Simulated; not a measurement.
# A vibronic line shape

A model of a colour centre with displaced harmonic modes; the modes are chosen for illustration and stand for no material. The left panel shows one vibration and how strongly an electronic transition excites it, the right one the spectrum that follows, at 0 K and 300 K. The transition without any vibration lies at 4.192 eV (dashed).

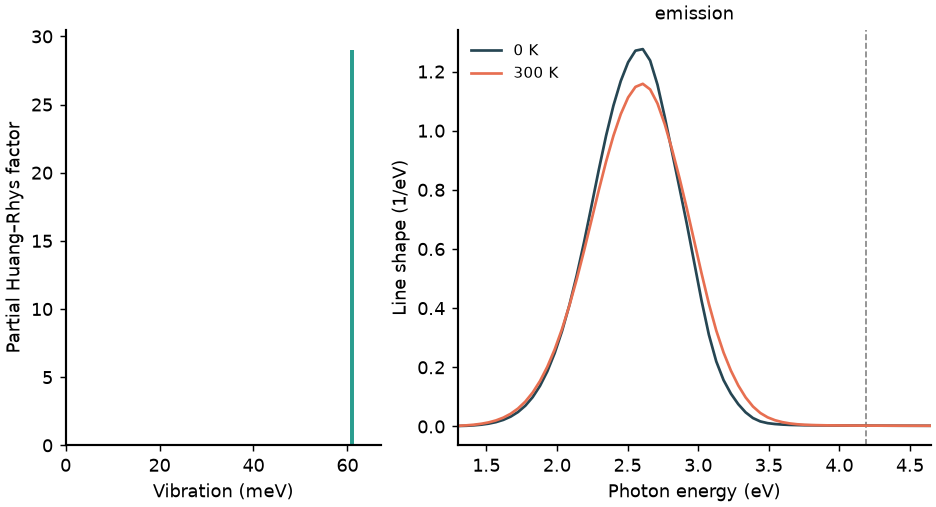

The Huang–Rhys factor is 29.00, the mean number of quanta that the transition leaves behind at low temperature, and the relaxation energy 1.77 eV. At absolute zero the zero-phonon line has a share exp(−29.00) = 2.5 × 10⁻¹³ of the line shape, before the factor of the photon energy that emission and absorption add, so the spectrum is all sideband. From 0 K to 300 K the emission's width at half height goes from 676 to 780 meV.

Values given without a source come from calculations.

The run (sum-sidebands (post-processing)) took 0.86 s on 1 thread of Arm Neoverse N1, shared host.
